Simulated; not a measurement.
# States layer by layer in Si/W(110)

The density of states of Si/W(110), projected onto the atoms of each layer (PBE, 6 × 6 k-points in the plane). Symbols along the top name the layers, the dashed line is the Fermi level. The brightest or darkest 1 % of values share one colour.

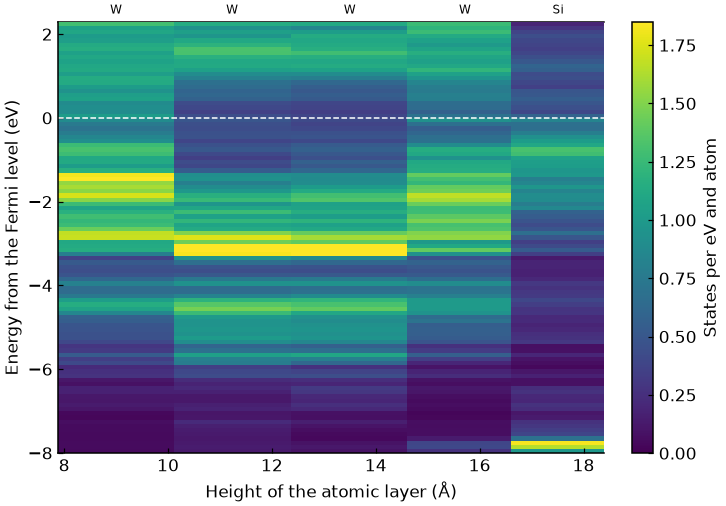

Within 1 eV of the Fermi level the W layer at 9.0 Å has the most states, 0.99 per eV and atom, and the W layers at 11.2 and 13.5 Å the fewest, 0.48. There is one Si atom to 28.2 Å² of surface. Si sits on the upper face alone. The lower face is bare. Only some of the empty bands were computed, so the map stops below the last of them and may lack states near its top. Spin–orbit coupling is left out.

The run (relaxation of atoms and DOS, PBE, SiW16, 17 atoms, k-mesh 6×6×1, cutoff 420 eV) took 5.6 min on 4 threads of Arm Neoverse V1, shared host.
